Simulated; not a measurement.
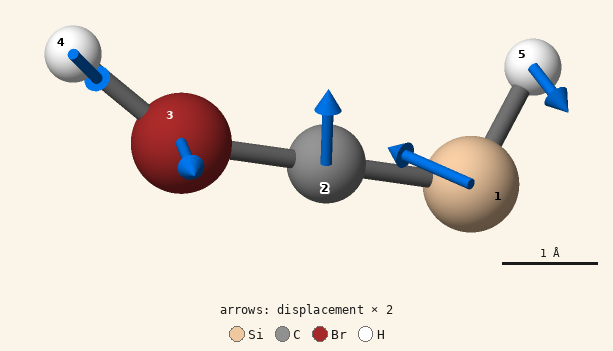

A relaxation of CH₂BrSi (charge +1). The starting structure is drawn; blue arrows show the displacements, 2 times their true length. The two geometries are superimposed by the best rigid fit.

Style: ball-and-stick. Shown at a tilt.

Level of theory: RKS PBE-D4/def2-SVP. (force threshold 0.03 eV/Å; at most 250 steps)

> What did the optimiser do to the structure, and how much energy did it gain?

The atom that moves furthest after the best rigid fit is Si1 (0.58 Å). By element the largest moves are Si 0.58 Å, H 0.49 Å, Br 0.46 Å, C 0.43 Å. Among the contacts that change: C2–Br3 1.710 → 1.805 Å, Si1–H5 1.470 → 1.508 Å, Si1–C2 1.709 → 1.691 Å, Br3–H4 1.510 → 1.495 Å. Among the angles between lasting bonds that change: C2–Br3–H4 147.4° → 104.6°, Si1–C2–Br3 179.9° → 150.5°. After 9 accepted moves (12 points after the start) the energy has fallen by 2.451 eV. Largest force component: 5.3 eV/Å at the start, 0.023 eV/Å at the end. The line search rejected the trial steps at points 5, 8, 11 of the run, counted from 0. The run took 21 s on 2 threads of Intel Xeon Platinum 8259CL @ 2.50GHz, with other jobs on the host.
